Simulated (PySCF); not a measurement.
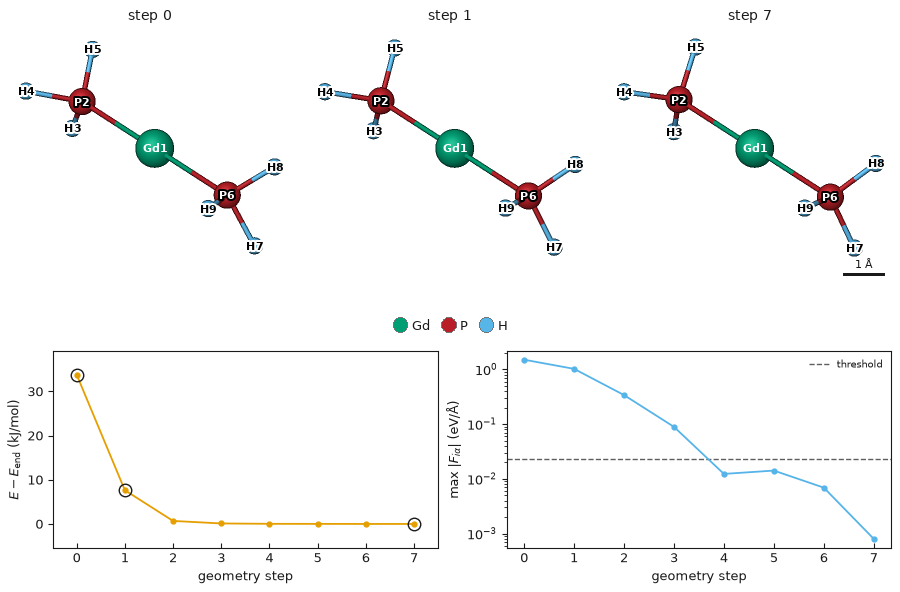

Frames of a relaxation of GdP$_{2}$H$_{6}$ (charge +3), marked on the history of the run. A ball-and-stick model, seen from a free direction.

The calculation used RKS TPSS, Gd lcecp-1-SVP with ECP53, P def2-SVP, H def2-SVP; non-relativistic Hamiltonian with scalar-relativistic core potentials; density fitting (PySCF 2.14.0). Set-up: symmetry kept (D3h).

### Describe the path.

The largest moves after the best rigid fit, 0.13 Å, are those of P2 and P6. Largest moves by element: P 0.13 Å, H 0.09 Å. Gd stays in place. Among the contacts that change: Gd1–P2 2.913 → 3.038 Å. Among the angles between lasting bonds that change: H3–P2–H4 95.1° → 104.2°, Gd1–P2–H3 121.6° → 114.3°. Over 7 geometry steps the energy falls by 33.8 kJ/mol. The largest force component goes from 1.5 to 0.0008 eV/Å. The run took 41 s on 2 threads of Arm Neoverse V1, on a shared host, peak memory 0.93 GiB. From step 0 to 1: H atoms move most (0.07 Å), energy −26.2 kJ/mol. From step 1 to 7: P atoms move most (0.08 Å), energy −7.64 kJ/mol.
